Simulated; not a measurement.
Band-structure calculation, with input and output: CsPbBr₃ (part 1 of 2)

CsPbBr₃ (5 atoms in the cell), computed with Hartree-Fock, plane waves, PAW, no spin polarisation.

The structure was built on a prototype by a generator; it need not be a known phase. The geometry comes from this level: r2SCAN. Figures and captions count atoms from 1; the log counts them from 0 in places.

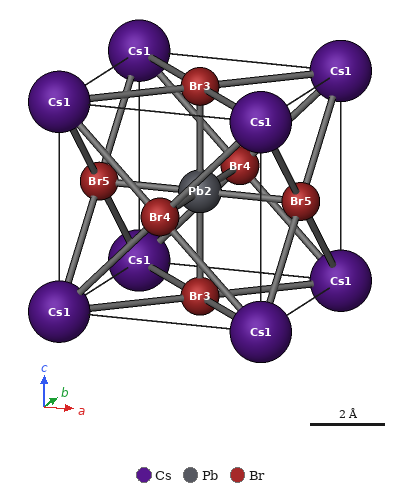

Fig. 1: The structure as given in the input (ball-and-stick view of the cell of the calculation, seen slightly off an axis; atoms are numbered from 1 in the order of the input). Near neighbours in the crystal (not all of them lie inside the picture): Cs has 12 Br at 4.20 Å; Pb has 6 Br at 2.97 Å; Br has 4 Cs at 4.20 Å and 2 Pb at 2.97 Å.

The input
```yaml
crystal:
  lattice:
    - [5.9429614561, 0.0, 0.0]
    - [0.0, 5.9429614561, 0.0]
    - [0.0, 0.0, 5.9429614561]
  atoms:
    - { symbol: Cs, position: [0.0, 0.0, 0.0] }
    - { symbol: Pb, position: [0.5, 0.5, 0.5] }
    - { symbol: Br, position: [0.5, 0.5, 0.0] }
    - { symbol: Br, position: [0.5, 0.0, 0.5] }
    - { symbol: Br, position: [0.0, 0.5, 0.5] }
kpoints:
  mp_grid: { grid: [4, 4, 4] }
  band_path:
    path: [[0.0, 0.0, 0.0], [0.0, 0.5, 0.0], [0.5, 0.5, 0.0], [0.5, 0.5, 0.5]]
    npoints: 1
hamiltonian:
  xc: hf
scf:
  occupations: { method: fixed }
  n_extra_bands: 5
output:
  forces: true
  stress: true
  eigenvalues: true
  write_density: true
  write_potential: true
  elf: true
  volumetric_format: npy
```

Run on 4 threads of Arm Neoverse V2, 24 GiB of memory available, shared host.

Launched with:
```bash
dft run input.yaml --threads 4 --pin off --max-ram 7372MiB --backend cpu --events-out ev --progress --plain --runs-dir out
```

The program's output
```
Warning: output.stress: scf.convergence.dr2_threshold = 1e-7 eV (the SCF's general default) is looser than the 5e-10 eV advised for a printed stress (1e-10 eV for each atom of the cell: 5). What an SCF threshold leaves in a stress goes as its square root, and in the free energy as the threshold itself, and one threshold admits the most on a small cell: of the crystals measured, under no hybrid functional and no lock of the moments, on runs that ended without the residual-converged pass, on stresses that held no estimate of that error, the worst erred by over 100 MPa in a component at 1e-7 eV an atom and by under 5 at 1e-10. Set scf.convergence.dr2_threshold to 5e-10 eV or tighter. The threshold is an SCF's pass mark: one that does not reach it within its budget of iterations ends unconverged, or closes short of it on a stop that the run arms, and scf.convergence.dr2_threshold's page says what that costs each kind of run
Warning: output.stress: scf.exx.energy_threshold = 1e-6 eV is looser than the 5e-8 eV advised for a stress under a hybrid functional (1e-8 eV for each atom of the cell: 5). Every SCF of the exchange loop can meet its threshold on dr2 while the loop round them stops early: no threshold on dr2 bounds what that leaves in the stress. Set scf.exx.energy_threshold to 5e-8 eV or tighter. The threshold is the loop's pass mark: a loop that does not reach it within its budget of cycles ends unconverged, and scf.exx.energy_threshold's page has the law
scf.n_extra_bands = 5 over 22 filled bands (N_el = 44.0): the run solves 27 bands
Engine: dft, aarch64-unknown-linux-gnu
Pseudopotentials: kind: paw
Pseudopotential: Cs, paw, valence charge 9, recommended cutoff 420 eV (normal), Cs.paw
Pseudopotential: Pb, paw, valence charge 14, recommended cutoff 420 eV (normal), Pb.paw
Pseudopotential: Br, paw, valence charge 7, recommended cutoff 420 eV (normal), Br.paw
Functional definition: HF
  exchange = exact_x
  correlation = 0
davidson cushion auto → on  (no smearing: the cushion is to keep the highest requested band from converging to the state above it; pin scf.eigensolver.cushion to override)
Crystal: 5 atoms, lattice volume = 209.898 Å³
Basis set: ecut = 420 eV, 4067 PW (Γ)
Bands: 27, of which v1, the nominal top of the filled ones, is band 22 counted from 1 (21 counted from 0)
Symmetry: 48 space group operations
Space group: Pm-3m (ITA 221), of the structure as read, at distance tolerance 5.9e-5 Å
k-points: 10 of 64
Non-local potential: Cs, projectors of the file, l = 0: 3, l = 1: 2, l = 2: 2, l = 3: 2
Non-local potential: Pb, projectors of the file, l = 0: 2, l = 1: 2, l = 2: 2, l = 3: 2
Non-local potential: Br, projectors of the file, l = 0: 2, l = 1: 2, l = 2: 2
PAW form: soft (Blöchl's): semilocal exchange-correlation on the pseudo side does not see the compensation charge
PAW frozen core: Cs, regenerated for the run's functional, and the local potential with it (the file was generated under x = pbe(κ = 0.804, μ = 0.2195149727645171), c = pbe(β = 0.06672455060314922))
PAW frozen core: Pb, regenerated for the run's functional, and the local potential with it (the file was generated under x = pbe(κ = 0.804, μ = 0.2195149727645171), c = pbe(β = 0.06672455060314922))
PAW frozen core: Br, regenerated for the run's functional, and the local potential with it (the file was generated under x = pbe(κ = 0.804, μ = 0.2195149727645171), c = pbe(β = 0.06672455060314922))
PAW one-centre angular grid: Cs, 194 points (default); XC on 64 Gauss nodes
PAW one-centre angular grid: Pb, 590 points (default); XC on 64 Gauss nodes
PAW one-centre angular grid: Br, 110 points (default); XC on 64 Gauss nodes
Initial density: superposition of atomic densities (neutral atoms: chi_scale 0, normalization atom), corrected by the library's trained network
Initial wavefunctions: pseudopotential atomic-orbital guess
Functional: x = pbe(κ = 0.804, μ = 0.2195149727645171), c = none, warm-up for x = 0 pbe(κ = 0.804, μ = 0.2195149727645171) + 1 exact, c = none
SCF iter   1: F=—  HF=-25575.160680 eV  |F-HF|=—  |Δ(HF+E_count)|=         —  Δρ=5.50e-3  dr2=9.40e-2  ethr=1.77e-3  ⟨swp⟩=14.3  Hψ=1317  notcnv=0
preconditioner: auto → none  [insulator: Δε(μ)=1.648 eV  Ē_g=12.532 eV  n_scr=26 (ndim 8)  ℏωp=16.6 eV  f_vac=0.061]
iter 2 solved again at ethr=7.47e-6 eV; its pass at ethr=2.14e-4 eV (dr2=3.29e-3 eV) is discarded
SCF iter   2: F=—  HF=-25575.123581 eV  |F-HF|=—  |Δ(HF+E_count)|=   3.71e-2  Δρ=1.02e-3  dr2=3.28e-3  ethr=7.47e-6  ⟨swp⟩=5.6  Hψ=1628  notcnv=0  defer=9
SCF iter   3: F=-25575.122718 eV  HF=-25575.122703 eV  |F-HF|=1.48e-5  |Δ(HF+E_count)|=   8.79e-4  Δρ=3.24e-4  dr2=1.68e-4  ethr=7.46e-6  ⟨swp⟩=4.4  Hψ=761  notcnv=0  defer=4
SCF 1 stopped early in 3 iterations: F = -25575.122718 eV  dr2 = 1.68e-4
  greatest PAW one-centre occupation: 0.982 electrons in one spin orbital (limit 2), on the Pb atom at site 1 (counted from 0), in its partial waves of l = 2
Initial density: handed on by an earlier stage of this run
Initial wavefunctions: those handed on with the density
Functional: x = 0 pbe(κ = 0.804, μ = 0.2195149727645171) + 1 exact, c = none
Frozen-core exchange: fock
SCF iter   1: F=—  HF=-25616.398390 eV  |F-HF|=—  |Δ(HF+E_count)|=         —  Δρ=1.01e-2  dr2=1.61e-1  ethr=3.83e-6  ⟨swp⟩=8.7  Hψ=1680  notcnv=0
preconditioner: auto → none  [insulator: Δε(μ)=6.641 eV  Ē_g=16.174 eV  n_scr=26 (ndim 8)  ℏωp=13.1 eV  f_vac=0.050]
SCF iter   2: F=—  HF=-25616.306635 eV  |F-HF|=—  |Δ(HF+E_count)|=   9.18e-2  Δρ=3.90e-3  dr2=1.54e-1  ethr=3.83e-6  ⟨swp⟩=5.0  Hψ=1056  notcnv=0
SCF iter   3: F=—  HF=-25616.688335 eV  |F-HF|=—  |Δ(HF+E_count)|=   3.82e-1  Δρ=3.46e-3  dr2=4.89e-2  ethr=3.83e-6  ⟨swp⟩=5.8  Hψ=1226  notcnv=0
SCF iter   4: F=—  HF=-25616.723386 eV  |F-HF|=—  |Δ(HF+E_count)|=   3.51e-2  Δρ=1.46e-3  dr2=8.84e-3  ethr=3.83e-6  ⟨swp⟩=4.8  Hψ=1003  notcnv=0
SCF iter   5: F=—  HF=-25616.724995 eV  |F-HF|=—  |Δ(HF+E_count)|=   1.61e-3  Δρ=4.60e-4  dr2=7.70e-4  ethr=3.83e-6  ⟨swp⟩=4.5  Hψ=938  notcnv=0
SCF iter   6: F=-25616.725005 eV  HF=-25616.725123 eV  |F-HF|=1.18e-4  |Δ(HF+E_count)|=   1.28e-4  Δρ=2.32e-4  dr2=1.57e-4  ethr=8.77e-7  ⟨swp⟩=4.3  Hψ=740  notcnv=0
SCF 2 stopped early in 6 iterations: F = -25616.725005 eV  dr2 = 1.57e-4
  greatest PAW one-centre occupation: 0.985 electrons in one spin orbital (limit 2), on the Pb atom at site 1 (counted from 0), in its partial waves of l = 2
hybrid outer 1: dexx = +7.238e-1 eV, tail = 8.33e-3 eV
Frozen-core exchange: fock
SCF iter   1: F=—  HF=-25616.760335 eV  |F-HF|=—  |Δ(HF+E_count)|=         —  Δρ=4.16e-4  dr2=1.86e-4  ethr=9.47e-5  ⟨swp⟩=3.3  Hψ=723  notcnv=0
preconditioner: auto → none  [insulator: Δε(μ)=7.242 eV  Ē_g=16.287 eV  n_scr=26 (ndim 8)  ℏωp=13.1 eV  f_vac=0.078]
SCF iter   2: F=—  HF=-25616.760498 eV  |F-HF|=—  |Δ(HF+E_count)|=   1.63e-4  Δρ=2.34e-4  dr2=5.59e-5  ethr=3.21e-7  ⟨swp⟩=4.8  Hψ=994  notcnv=0
SCF iter   3: F=—  HF=-25616.760485 eV  |F-HF|=—  |Δ(HF+E_count)|=   1.37e-5  Δρ=4.07e-5  dr2=6.29e-6  ethr=1.13e-7  ⟨swp⟩=4.4  Hψ=837  notcnv=0
SCF iter   4: F=-25616.760483 eV  HF=-25616.760483 eV  |F-HF|=4.26e-7  |Δ(HF+E_count)|=   1.57e-6  Δρ=1.42e-5  dr2=4.62e-7  ethr=1.04e-8  ⟨swp⟩=4.6  Hψ=861  notcnv=0  defer=4
SCF 3 stopped early in 4 iterations: F = -25616.760483 eV  dr2 = 4.62e-7
  greatest PAW one-centre occupation: 0.984 electrons in one spin orbital (limit 2), on the Pb atom at site 1 (counted from 0), in its partial waves of l = 2
hybrid outer 2: dexx = +4.676e-4 eV, tail = 6.26e-5 eV, Δε = 4.34e-2 eV (about 4.14e-3 eV left of the loop's levels)
Frozen-core exchange: fock
SCF iter   1: F=—  HF=-25616.760702 eV  |F-HF|=—  |Δ(HF+E_count)|=         —  Δρ=4.21e-5  dr2=2.47e-6  ethr=7.11e-7  ⟨swp⟩=3.6  Hψ=696  notcnv=0
preconditioner: auto → none  [insulator: Δε(μ)=7.241 eV  Ē_g=16.286 eV  n_scr=26 (ndim 8)  ℏωp=13.1 eV  f_vac=0.078]
SCF iter   2: F=—  HF=-25616.760704 eV  |F-HF|=—  |Δ(HF+E_count)|=   2.19e-6  Δρ=2.50e-5  dr2=8.48e-7  ethr=3.73e-9  ⟨swp⟩=5.0  Hψ=951  notcnv=0  defer=2
SCF iter   3: F=—  HF=-25616.760704 eV  |F-HF|=—  |Δ(HF+E_count)|=   7.41e-8  Δρ=5.25e-6  dr2=8.85e-8  ethr=1.55e-9  ⟨swp⟩=4.7  Hψ=886  notcnv=0  defer=1
SCF iter   4: F=-25616.760704 eV  HF=-25616.760704 eV  |F-HF|=6.16e-9  |Δ(HF+E_count)|=   1.11e-8  Δρ=1.84e-6  dr2=8.72e-9  ethr=1.24e-10  ⟨swp⟩=5.0  Hψ=896  notcnv=0  defer=2
SCF 4 converged in 4 iterations: F = -25616.760704 eV  dr2 = 8.72e-9
  Residual-converged pass: ⟨swp⟩=3.1  Hψ=646  notcnv=0  max |occ|·‖R‖ = 2.2e-6 eV (tolerance 2.4e-6 eV)  dr2=8.61e-9  dr2_onsite=1.24e-9  max |Δocc| = 0.0e0
hybrid outer 3: dexx = +5.307e-6 eV, tail = 4.04e-7 eV, Δε = 1.44e-3 eV (about 1.39e-4 eV left of the loop's levels)
Frozen-core exchange: fock
SCF iter   1: F=—  HF=-25616.760705 eV  |F-HF|=—  |Δ(HF+E_count)|=         —  Δρ=4.54e-6  dr2=3.43e-8  ethr=4.59e-9  ⟨swp⟩=4.1  Hψ=737  notcnv=0
preconditioner: auto → none  [insulator: Δε(μ)=7.242 eV  Ē_g=16.286 eV  n_scr=26 (ndim 8)  ℏωp=13.1 eV  f_vac=0.078]
SCF iter   2: F=-25616.760705 eV  HF=-25616.760705 eV  |F-HF|=6.59e-9  |Δ(HF+E_count)|=   7.18e-9  Δρ=2.16e-6  dr2=8.24e-9  ethr=6.22e-11  ⟨swp⟩=4.7  Hψ=840  notcnv=0  defer=2
SCF 5 converged in 2 iterations: F = -25616.760705 eV  dr2 = 8.24e-9
  Residual-converged pass: ⟨swp⟩=3.0  Hψ=668  notcnv=0  max |occ|·‖R‖ = 2.3e-6 eV (tolerance 2.4e-6 eV)  dr2=8.34e-9  dr2_onsite=1.22e-9  max |Δocc| = 0.0e0
```

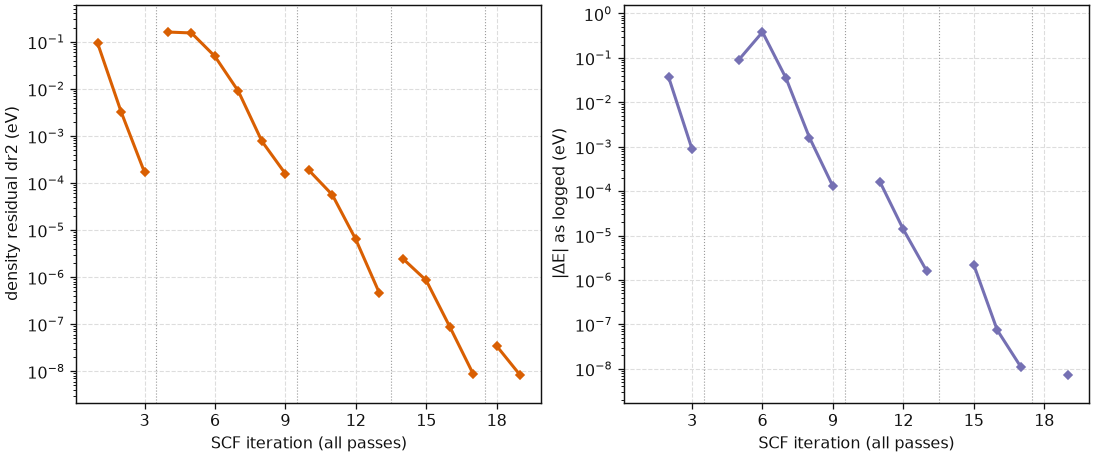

Fig. 2: Convergence of the self-consistent field: density residual dr2 and size of the energy change against the SCF iteration. The run starts with a semilocal functional; after that each stretch between dotted lines is one SCF of the hybrid functional between two exact rebuilds of the exchange operator by the outer loop. Early passes are stopped at a loose threshold. The 5 passes take 2 to 6 iterations each, 19 in all.

```
hybrid outer 4: dexx = +3.520e-8 eV, tail = 2.22e-8 eV, Δε = 1.76e-4 eV (about 4.71e-5 eV left of the loop's levels), ΔF = 1.50e-29 eV/Å (tail inf)
the search or the solves at the SCF's close seem to have found levels that the self-consistency loop had missed (the run counts 3). By its estimate they hold under 1e-12 electrons; where the run keeps them, the occupations were computed again with them
NSCF: frozen V_eff on 4 k-points
hybrid SCF converged: 4 outer / 16 inner (+3 warm-up), last move |dexx| = 3.52e-8 eV, tail = 2.22e-8 eV
Stability not checked: this state was not tested for a lower state beside it, because the functional holds exact exchange (a hybrid, or Hartree-Fock), whose exchange loop this test does not read (fock_operator; see scf.lower_state_search)
Free energy (F): -25616.760705 eV
Frozen-core exchange: fock
Harris-Foulkes:  -25616.760705 eV  (|F-HF|=6.59e-9)
Internal energy: -25616.760705 eV  (E = F + TS)
E sigma→0 (E₀):  -25616.760705 eV
Fermi energy:    1.487133 eV
--- Per-component energies (eV) ---
  E_band       = -510.029775
  E_kinetic    = 821.813981
  E_local      = -2679.346095  (includes V_loc(G=0)·N_el)
  E_nonlocal   = 581.705577
  E_hartree    = 989.128455
  E_xc         = 0.000000
  E_vxc        = 0.000000  (∫ρ·V_xc dr)
  E_exx        = -422.429208  (= α·E_x^exact, valence–valence)
  E_paw        = -22660.171866  (= ΣΔE_a)
  E_vpaw       = -367.603806  (= ΣTr[D̂ρ^β])
  E_aug_tail   = 0.000053  (compensation charges beyond the density's cutoff)
  E_ewald      = -2244.843281
  E_core_change = -2.618317  (= ΣΔE_core)
  E_smearing   = -0.000000  (= −TS)
  E_closure    = -0.000003  (closes the sum)
  Σ components = -25616.760705   (vs F -25616.760705, Δ=-3.64e-12)
--- Forces (eV/Å), atoms counted from 1 ---
  atom   1  Cs    -0.00000000     0.00000000     0.00000000
  atom   2  Pb     0.00000000    -0.00000000     0.00000000
  atom   3  Br     0.00000000     0.00000000     0.00000000
  atom   4  Br    -0.00000000    -0.00000000     0.00000000
  atom   5  Br     0.00000000    -0.00000000    -0.00000000
  max |Σ_I F_I| component: 1.10e-29 eV/Å
--- Stress (GPa, compression-positive) ---
        2.740942       0.000000       0.000000
        0.000000       2.740942       0.000000
        0.000000       0.000000       2.740942
  P = ⅓ Tr σ = 2.7409 GPa (27.409 kbar)
--- Band table (eV; the first three rows and the last of 10) ---
```

The run behind this (5 atoms in its input) needed 95 s of wall time on 4 threads of Arm Neoverse V2. The machine was shared, so the time is rough. The program was a development build.
